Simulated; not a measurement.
# C(111) with F on 75 % of the top atoms and H on the rest: bands and core levels, part 3 of 4

Wanted: the XPS lines and the band structure of C(111) with F on 75 % of the top atoms and H on the rest.

DFT, PBE, plane-wave PAW, scalar-relativistic; PAW set soft_1.

So far, gap on the k-mesh (eV): step 2 (relaxing the atoms) 2.71.

## 3. Layer-resolved bands, DOS and potential (continued)

The intensity has structure finer than the step of the table below, so its rows give means over 2.5 eV, whole bins alone (the curve runs from -27.0 to 1.44 eV). Peaks (eV: height): F K -3.56: 100.0; F K, E along x -3.56: 146; F K, E along y -3.56: 146; F K, E along z -7.96: 111; C K -10.96: 44.7, -5.16: 100.0.

Shapes are the site's partial DOS without matrix elements, which overweights lines from ligand s bands. The intensity by emission energy less the core level's binding energy, zero at the valence-band maximum; means over each step; 7 of 8 lines; values in % of the unpolarised maximum:

| emission energy less the core level's binding energy (eV) | F K | F K, E along x | F K, E along y | F K, E along z | C K | C K, E along x | C K, E along y |
| --- | --- | --- | --- | --- | --- | --- | --- |
| -25.0 | 1.55 | 0.158 | 0.158 | 4.32 | 2.68 | 0.903 | 0.903 |
| -22.5 | 0.385 | 0.108 | 0.108 | 0.939 | 0.871 | 0.593 | 0.593 |
| -20.0 | 0.246 | 0.135 | 0.135 | 0.468 | 3.65 | 3.57 | 3.57 |
| -17.5 | 0.567 | 0.232 | 0.232 | 1.24 | 11.4 | 11.8 | 11.8 |
| -15.0 | 1.46 | 0.538 | 0.538 | 3.30 | 18.3 | 20.0 | 20.0 |
| -12.5 | 3.41 | 1.30 | 1.30 | 7.65 | 24.4 | 27.9 | 27.9 |
| -10.0 | 10.1 | 4.19 | 4.19 | 22.0 | 36.6 | 36.2 | 36.2 |
| -7.5 | 42.6 | 20.6 | 20.6 | 86.5 | 70.4 | 66.5 | 66.5 |
| -5.0 | 65.0 | 78.3 | 78.3 | 38.2 | 93.5 | 93.0 | 93.0 |
| -2.5 | 76.2 | 110 | 110 | 8.86 | 69.4 | 69.6 | 69.6 |
| 0.0 | 7.17 | 10.3 | 10.3 | 0.988 | 10.4 | 14.1 | 14.1 |

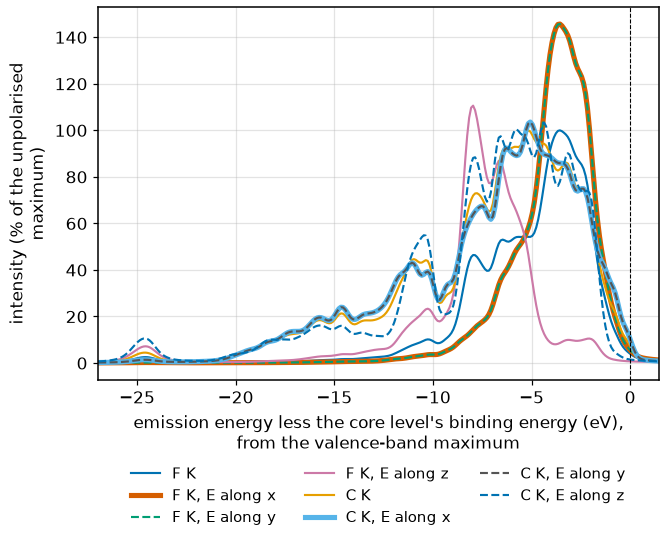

Intensity, plotted against emission energy less the core level's binding energy.

Shapes are the site's partial DOS without matrix elements, which overweights lines from ligand s bands. Emission peaks, by row, the first 40 of 42 rows:

| line | energy (eV) | height (%) |
| --- | --- | --- |
| F K | -10.24 | 10.18 |
| F K | -7.936 | 46.51 |
| F K | -6.486 | 53.05 |
| F K | -3.586 | 100 |
| F K, E along x | -3.586 | 145.7 |
| F K, E along y | -3.586 | 145.7 |
| F K, E along z | -24.59 | 7.198 |
| F K, E along z | -10.29 | 23.35 |
| F K, E along z | -7.986 | 110.8 |
| F K, E along z | -6.636 | 87.08 |
| F K, E along z | -2.086 | 10.53 |
| C K | -15.74 | 18.45 |
| C K | -14.64 | 21.38 |
| C K | -10.99 | 44.67 |
| C K | -10.34 | 44.27 |
| C K | -7.786 | 73.03 |
| C K | -5.136 | 100 |
| C K | -3.236 | 86.19 |
| C K, E along x | -15.74 | 19.6 |
| C K, E along x | -14.64 | 24.06 |
| C K, E along x | -11.04 | 43.12 |
| C K, E along x | -10.29 | 39.35 |
| C K, E along x | -7.536 | 67.47 |
| C K, E along x | -6.286 | 92.42 |
| C K, E along x | -5.086 | 103.6 |
| C K, E along x | -2.386 | 75.04 |
| C K, E along y | -15.74 | 19.6 |
| C K, E along y | -14.64 | 24.06 |
| C K, E along y | -11.04 | 43.12 |
| C K, E along y | -10.29 | 39.35 |
| C K, E along y | -7.536 | 67.47 |
| C K, E along y | -6.286 | 92.42 |
| C K, E along y | -5.086 | 103.6 |
| C K, E along y | -2.386 | 75.04 |
| C K, E along z | -15.74 | 16.16 |
| C K, E along z | -10.44 | 55.01 |
| C K, E along z | -7.886 | 88.59 |
| C K, E along z | -6.586 | 97.65 |
| C K, E along z | -5.786 | 100.5 |
| C K, E along z | -4.386 | 103.4 |

Recipe: projected DOS times atomic cross section and asymmetry factor (unpolarised light, 54.7° from the beam), occupied states only, Fermi edge at 77 K, a Lorentzian width of 0.1 eV growing by 0.03 eV per eV of binding energy, and a resolution of 0.1 eV. Each atom is damped by exp[−depth/(λ cos θ)], θ = 0° from the normal, λ from the universal curve. Curves are cut 10 eV under the photon energy, above any shell that the free atom's threshold puts out of reach, or at the lower edge of the window: 11.2 eV at 21.2 eV, 27 eV at 60 eV, 27 eV at 1253.6 eV, 27 eV at 1486.7 eV and 27 eV at 8047.8 eV. Matrix elements of the solid and inelastic losses aren't modelled, nor non-dipole terms, which matter above 3 keV.

How the area divides among the shells (%):

| shell | 21.2 eV | 60 eV | 1253.6 eV | 1486.7 eV | 8047.8 eV |
| --- | --- | --- | --- | --- | --- |
| F 2s | 0.0 | 5.5 | 45.4 | 47.2 | 59.3 |
| F 2p | 20.7 | 50.7 | 14.2 | 12.5 | 3.0 |
| H 1s | 2.7 | 0.4 | 0.1 | 0.1 | 0.0 |
| C 2s | 1.9 | 11.5 | 36.0 | 36.6 | 37.0 |
| C 2p | 74.6 | 31.9 | 4.3 | 3.7 | 0.7 |

Regions along c: top from 11.8 to 18.1 Å, middle from 9.2 to 11.8 Å, bottom from 3.0 to 9.2 Å.

States with weight above 0.08 nearest the zero at K of the zone, within the window kept, -6.6 to 7.2 eV (levels that the program groups as degenerate share a row):

| E (eV) | weight, total | weight, top | weight, middle | weight, bottom |
| --- | --- | --- | --- | --- |
| -5.43 | 0.35 | 0.06 | 0.16 | 0.13 |
| -5.23 | 0.52 | 0.06 | 0.26 | 0.20 |
| -5.08 | 0.96 | 0.05 | 0.13 | 0.77 |
| -4.99 | 0.11 | 0.01 | 0.06 | 0.04 |
| -4.09 | 0.24 | 0.19 | 0.04 | 0.02 |
| -4.02 | 0.09 | 0.07 | 0.01 | 0.01 |
| -4.00 | 0.16 | 0.10 | 0.06 | 0.01 |
| -3.52 | 0.50 | 0.45 | 0.03 | 0.02 |
| -3.07 | 0.55 | 0.45 | 0.09 | 0.01 |
| -2.90 | 0.09 | 0.07 | 0.01 | 0.00 |

States with weight above 0.08 nearest the zero at Γ of the zone, within the window kept, -6.6 to 7.2 eV (levels that the program groups as degenerate share a row):

| E (eV) | weight, total | weight, top | weight, middle | weight, bottom |
| --- | --- | --- | --- | --- |
| -4.22 | 0.42 | 0.41 | 0.00 | 0.00 |
| -3.48 | 0.39 | 0.38 | 0.01 | 0.00 |
| -3.29 | 0.27 | 0.26 | 0.01 | 0.00 |
| -3.10 | 0.12 | 0.04 | 0.04 | 0.05 |
| -2.49 | 0.56 | 0.41 | 0.12 | 0.02 |
| -1.98 | 1.84 | 0.20 | 1.11 | 0.53 |
| -1.78 | 0.86 | 0.22 | 0.35 | 0.30 |
| -0.92 | 1.90 | 0.74 | 0.18 | 0.97 |
| 0.00 | 1.94 | 0.80 | 0.70 | 0.44 |
| 2.71 | 1.00 | 0.02 | 0.04 | 0.86 |

States with weight above 0.08 nearest the zero at M of the zone, within the window kept, -6.6 to 7.2 eV (levels that the program groups as degenerate share a row):

| E (eV) | weight, total | weight, top | weight, middle | weight, bottom |
| --- | --- | --- | --- | --- |
| -4.88 | 0.16 | 0.12 | 0.01 | 0.03 |
| -4.79 | 0.66 | 0.29 | 0.12 | 0.24 |
| -4.60 | 0.33 | 0.17 | 0.06 | 0.10 |
| -4.22 | 0.53 | 0.25 | 0.09 | 0.19 |
| -3.48 | 0.33 | 0.05 | 0.12 | 0.16 |
| -3.48 | 0.54 | 0.07 | 0.20 | 0.27 |
| -3.29 | 0.58 | 0.20 | 0.23 | 0.15 |
| -3.10 | 0.29 | 0.12 | 0.12 | 0.06 |
| -2.49 | 0.48 | 0.34 | 0.11 | 0.04 |
| -2.02 | 0.33 | 0.29 | 0.04 | 0.01 |

The largest force component on a free atom is 0.012 eV/Å, so the atoms are at rest for these settings too.

## 4. Z+1 stand-in on atom 8

System of this step: H5C23NF3. The cell holds 32 atoms: 3 F, 5 H, 23 C and 1 N. Its edges and angles: a = 5.044 Å, b = 5.044 Å, c = 21.024 Å, α = 90.0°, β = 90.0°, γ = 60.0°. It derives from C. Regions: ad, 4 atoms (3 F and 1 H); L1, 4 atoms (3 C and 1 N); L2, 4 atoms (4 C); L3, 4 atoms (4 C); mid, 4 atoms (4 C); rest, 12 atoms (8 C and 4 H). Vacuum lies along c.

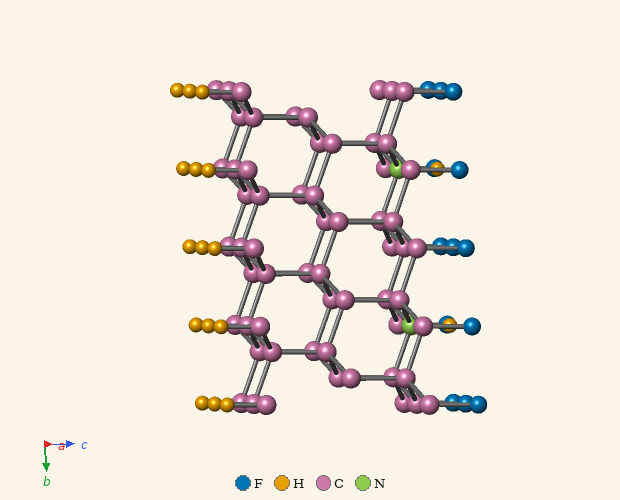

The cell of this step (fluorine blue, hydrogen orange, carbon pink, nitrogen green). 1×2×1 cells are drawn. Some periodic images of atoms are drawn too.

An atom with a screened core hole acts much like the next element, so total energies with that element on different sites give core-level shifts.

Contents of input.yaml:

```yaml
crystal:
  lattice:
    - [5.044499777, 0.0, 0.0]
    - [2.5222498885, 4.3686649563, 0.0]
    - [0.0, 0.0, 21.0236689229]
  atoms:
    - { symbol: F, position: [-0.000112487, -0.000112487, 0.6715937728] }
    - { symbol: F, position: [0.5002249739, -0.000112487, 0.6715937728] }
    - { symbol: F, position: [-0.000112487, 0.5002249739, 0.6715937728] }
    - { symbol: H, position: [0.5, 0.5, 0.6584328733] }
    - { symbol: C, position: [0.0002943563, 0.0002943563, 0.605723401] }
    - { symbol: C, position: [0.4994112875, 0.0002943563, 0.605723401] }
    - { symbol: C, position: [0.0002943563, 0.4994112875, 0.605723401] }
    - { symbol: "N", position: [0.5, 0.5, 0.6062823407] }
    - { symbol: C, position: [0.8320595354, 0.3339702323, 0.5821729604] }
    - { symbol: C, position: [0.3339702323, 0.3339702323, 0.5821729604] }
    - { symbol: C, position: [0.8333333333, 0.8333333333, 0.5820850898] }
    - { symbol: C, position: [0.3339702323, 0.8320595354, 0.5821729604] }
    - { symbol: C, position: [0.8336977959, 0.3331511021, 0.5083107811] }
    - { symbol: C, position: [0.3331511021, 0.3331511021, 0.5083107811] }
    - { symbol: C, position: [0.8333333333, 0.8333333333, 0.5082045691] }
    - { symbol: C, position: [0.3331511021, 0.8336977959, 0.5083107811] }
    - { symbol: C, position: [0.1666666667, 0.1666666667, 0.4837213584] }
    - { symbol: C, position: [0.666596273, 0.1668074541, 0.4837897816] }
    - { symbol: C, position: [0.1668074541, 0.666596273, 0.4837897816] }
    - { symbol: C, position: [0.666596273, 0.666596273, 0.4837897816] }
    - { symbol: C, position: [0.1666666667, 0.1666666667, 0.410244859] }
    - { symbol: C, position: [0.6666666667, 0.1666666667, 0.410244859] }
    - { symbol: C, position: [0.1666666667, 0.6666666667, 0.410244859] }
    - { symbol: C, position: [0.6666666667, 0.6666666667, 0.410244859] }
    - { symbol: C, position: [0.0, 0.0, 0.385755694] }
    - { symbol: C, position: [0.5, 0.0, 0.385755694] }
    - { symbol: C, position: [0.0, 0.5, 0.385755694] }
    - { symbol: C, position: [0.5, 0.5, 0.385755694] }
    - { symbol: H, position: [0.0, 0.0, 0.332958059] }
    - { symbol: H, position: [0.5, 0.0, 0.332958059] }
    - { symbol: H, position: [0.0, 0.5, 0.332958059] }
    - { symbol: H, position: [0.5, 0.5, 0.332958059] }
kpoints:
  mp_grid: { grid: [6, 6, 1] }
scf:
  occupations: { method: fermi_dirac, width: 0.02 }
  n_extra_bands: 25
hamiltonian:
  xc: pbe
  pseudopotentials: { kind: paw, paw: { folder: soft_1 } }
output:
  forces: true
  write_potential: true
  volumetric_format: []
efield:
  axis: 3
  dipole_correction: true
```

Command:

```console
> dft run input.yaml --threads 4 --pin off --max-ram 11264MiB --backend cpu --events-out ev --progress --plain --runs-dir out
```

Numbers of over 12 decimals in the logs are rounded to 6 here.

Log:

```text
[...]
Crystal: 32 atoms, lattice volume = 463.314 Å³
Basis set: ecut = 420 eV, 9137 PW (Γ), exchange–correlation on 72×72×288 points (8 copies of the dense FFT grid, shifted against one another)
Bands: 87, of which v1, the nominal top of the filled ones, is band 62 counted from 1 (61 counted from 0)
Symmetry: 6 space group operations
[...]
k-points: 7 of 36 (time reversal used)
[...]
SCF iter   1: F=—  HF=-8661.644595 eV  |F-HF|=—  |Δ(HF+E_count)|=         —  Δρ=8.82e-2  dr2=2.96e1  ethr=3.10e-3  p=0.000 e·Å  D=1.03e-6 V/Å  ΔV_dip=-0.00 eV  dr2_dipole=1.07e-4  V_vac-E_F(+/−)=4.01/4.01 eV  ⟨swp⟩=8.0  Hψ=3398  notcnv=0  defer=36
[...]
SCF iter  17: F=-8651.945744 eV  HF=-8651.945744 eV  |F-HF|=1.40e-8  |Δ(HF+E_count)|=   1.51e-7  Δρ=9.98e-7  dr2=2.32e-8  ethr=8.13e-11  p=-0.033 e·Å  D=-1.28e-2 V/Å  ΔV_dip=0.27 eV  dr2_dipole=1.13e-8  V_vac-E_F(+/−)=2.36/2.09 eV  ⟨swp⟩=32.4  Hψ=7509  notcnv=0
WARN: efield: at this solve's end the planar-averaged density reaches 1.26e-4 e/Å³ inside the ramp window [0.9047, 0.0998] (bound 1e-5 e/Å³), and -1.01e-5 e/Å³ on another of its planes; the window's nearer edge stands 4.90 Å from this solve's nearest atom along the axis. Its work functions, free energy, forces, stress, dipole, levels and responses can be off, and this figure does not tell by how much. The cell may have no vacuum along `efield.axis`. A short vacuum, a low `basis.ecutwfc` or `basis.ecutrho_ratio` and negative occupations (`scf.occupations.method`) can put density there. See the manual's quickstart, § The vacuum guard
SCF 1 converged in 17 iterations: F = -8651.945744 eV  dr2 = 2.32e-8
[...]
SCF converged after 17 iterations
Free energy (F): -8651.945744 eV
[...]
Internal energy: -8651.936528 eV  (E = F + TS)
E sigma→0 (E₀):  -8651.941136 eV
Entropy (-TS):   -0.009216 eV (-0.288 meV/atom)
Fermi energy:    4.486274 eV
Dipole field:    D = -0.012851 V/Å  (p = -0.032903 e·Å, saw-weighted, corrected)
Work function:   Φ+ = 2.3574 eV   Φ− = 2.0847 eV (in doubt: plateau slope 1.7e-2 eV/Å)
[...]
Vacuum region:   at the solve's end the planar-averaged density reaches 1.26e-4 e/Å³ inside the ramp window [0.9047, 0.0998] (bound 1e-5 e/Å³), and -1.01e-5 e/Å³ on another of its planes
[...]
--- Forces (eV/Å), atoms counted from 1 ---
  atom   1  F      0.00909105     0.00524872     0.83507771
  atom   2  F     -0.00909105     0.00524872     0.83507771
  atom   3  F      0.00000000    -0.01049744     0.83507771
  atom   4  H     -0.00000000     0.00000000    -1.61233071
  atom   5  C     -0.08769277    -0.05062944    -0.61009368
  atom   6  C      0.08769277    -0.05062944    -0.61009368
  atom   7  C     -0.00000000     0.10125889    -0.61009368
  atom   8  N      0.00000000     0.00000000     1.58611118
  atom   9  C      2.04617195    -1.18135792    -0.22022302
  atom  10  C     -2.04617195    -1.18135792    -0.22022302
  atom  11  C     -0.00000000     0.00000000    -0.20211404
  atom  12  C      0.00000000     2.36271585    -0.22022302
  atom  13  C     -0.57270385     0.33065072     0.04154405
  atom  14  C      0.57270385     0.33065072     0.04154405
  atom  15  C     -0.00000000    -0.00000000     0.09057580
  atom  16  C      0.00000000    -0.66130145     0.04154405
  atom  17  C      0.00000000     0.00000000     0.52093641
  atom  18  C      0.00000000     0.03404148    -0.05565490
  atom  19  C      0.02948079    -0.01702074    -0.05565490
  atom  20  C     -0.02948079    -0.01702074    -0.05565490
  atom  21  C     -0.00000000    -0.00000000    -1.02001360
  atom  22  C     -0.00000000    -0.03444948    -0.91535233
  atom  23  C     -0.02983413     0.01722474    -0.91535233
  atom  24  C      0.02983413     0.01722474    -0.91535233
  atom  25  C     -0.02810011    -0.01622361     0.72908887
  atom  26  C      0.02810011    -0.01622361     0.72908887
  atom  27  C      0.00000000     0.03244721     0.72908887
  atom  28  C      0.00000000     0.00000000     0.72353125
  atom  29  H      0.01704682     0.00984198     0.12698146
  atom  30  H     -0.01704682     0.00984198     0.12698146
  atom  31  H      0.00000000    -0.01968397     0.12698146
  atom  32  H      0.00000000    -0.00000000     0.11919765
  max |Σ_I F_I| component: 1.56e-6 eV/Å
--- Band table (eV; the first three rows and the last of 7) ---
  k-point 0: bands = [... 58 lower, -0.9447, 0.2562, 0.2562, 3.8160, 4.3179, 4.9102, 5.0456, 5.0456, ... 21 higher]
  k-point 1: bands = [... 58 lower, -1.1871, -0.4560, -0.0064, 4.1072, 4.4911, 4.9776, 5.5412, 5.5815, ... 21 higher]
  k-point 2: bands = [... 58 lower, -1.6495, -1.6268, -0.6496, 4.4137, 4.9213, 5.0823, 5.8457, 6.2296, ... 21 higher]
  k-point 6: bands = [... 58 lower, -1.8815, -1.7488, -1.6476, 5.5863, 5.7970, 5.8187, 6.1870, 6.2234, ... 21 higher]
```

Run time: 56 s. Hardware: 4 threads of Intel Xeon at 2.50GHz (Skylake/Cascade Lake), shared host; peak memory 1.2 GiB; 1.8 min of CPU time.

This run has no spin polarisation although its electron count is odd.

This step gave:

```
free energy             : -8651.9457 eV
energy at zero smearing : -8651.9411 eV
smearing term TS        : 0.009216 eV
Fermi energy            : 4.486 eV
```

## 5. Z+1 stand-in on atom 9

System of this step: H5C23NF3. The cell holds 32 atoms: 3 F, 5 H, 23 C and 1 N. Its edges and angles: a = 5.044 Å, b = 5.044 Å, c = 21.024 Å, α = 90.0°, β = 90.0°, γ = 60.0°. It derives from C. Regions: ad, 4 atoms (3 F and 1 H); L1, 4 atoms (4 C); L2, 4 atoms (1 N and 3 C); L3, 4 atoms (4 C); mid, 4 atoms (4 C); rest, 12 atoms (8 C and 4 H). Vacuum lies along c.

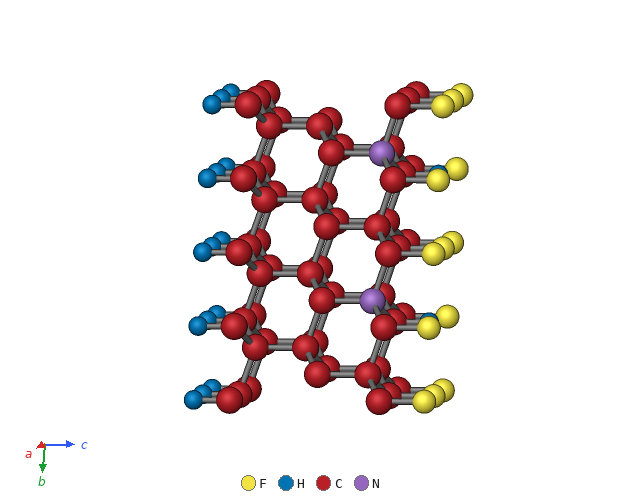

The cell of this step (fluorine yellow, hydrogen blue, carbon red, nitrogen purple). 1×2×1 cells are drawn. Some periodic images of atoms are drawn too.

The same swap on atom 9.

input.yaml, as its differences from that of step 4:

```diff
@@ -13,4 +13,4 @@
     - { symbol: C, position: [0.0002943563, 0.4994112875, 0.605723401] }
-    - { symbol: "N", position: [0.5, 0.5, 0.6062823407] }
-    - { symbol: C, position: [0.8320595354, 0.3339702323, 0.5821729604] }
+    - { symbol: C, position: [0.5, 0.5, 0.6062823407] }
+    - { symbol: "N", position: [0.8320595354, 0.3339702323, 0.5821729604] }
     - { symbol: C, position: [0.3339702323, 0.3339702323, 0.5821729604] }
```

Log:

```text
[...]
Crystal: 32 atoms, lattice volume = 463.314 Å³
Basis set: ecut = 420 eV, 9137 PW (Γ), exchange–correlation on 72×72×288 points (8 copies of the dense FFT grid, shifted against one another)
Bands: 87, of which v1, the nominal top of the filled ones, is band 62 counted from 1 (61 counted from 0)
Symmetry: 2 space group operations
[...]
k-point 1: bands = [... 58 lower, -1.2884, -0.5372, -0.0835, 4.1573, 4.4449, 4.9951, 5.2724, 5.8956, ... 21 higher]
  k-point 2: bands = [... 58 lower, -1.7561, -1.7330, -0.7334, 4.4624, 4.8922, 5.1083, 5.7174, 6.1999, ... 21 higher]
  k-point 12: bands = [... 58 lower, -1.8846, -1.5826, -1.4374, 4.4804, 5.0427, 5.7407, 5.7772, 6.0562, ... 21 higher]
[key lines of the parts left out:]
SCF converged after 14 iterations
Free energy (F): -8651.634523 eV
Fermi energy:    4.476329 eV
Dipole field:    D = 0.005522 V/Å  (p = 0.014138 e·Å, saw-weighted, corrected)
Work function:   Φ+ = 2.1990 eV   Φ− = 2.3132 eV (in doubt: plateau slope 1.4e-2 eV/Å)
```

It took 77 s on 4 threads; peak memory 1.3 GiB.

Numbers from this step:

```yaml
free_energy: -8651.6345 eV
energy_at_zero_smearing: -8651.6311 eV
smearing_term_ts: 0.006876 eV
fermi_energy: 4.476 eV
symmetry_operations: 2
```

(Continued in part 4 of 4.)

[Logs are printed without paths, hosts, clocks, repeated set-up lines and the standing remarks that a program may print on its own settings, such as how far it seeks lower states.]

[Hosts, paths, dates, database ids (printed as entryN), source tags and the programs' standing remarks are cut or masked in the printed files.]

[Maps of the electrostatic potential energy from the program leave out the sawtooth potential of an applied field or a dipole correction, so their vacuum need not be flat; work functions include it.]
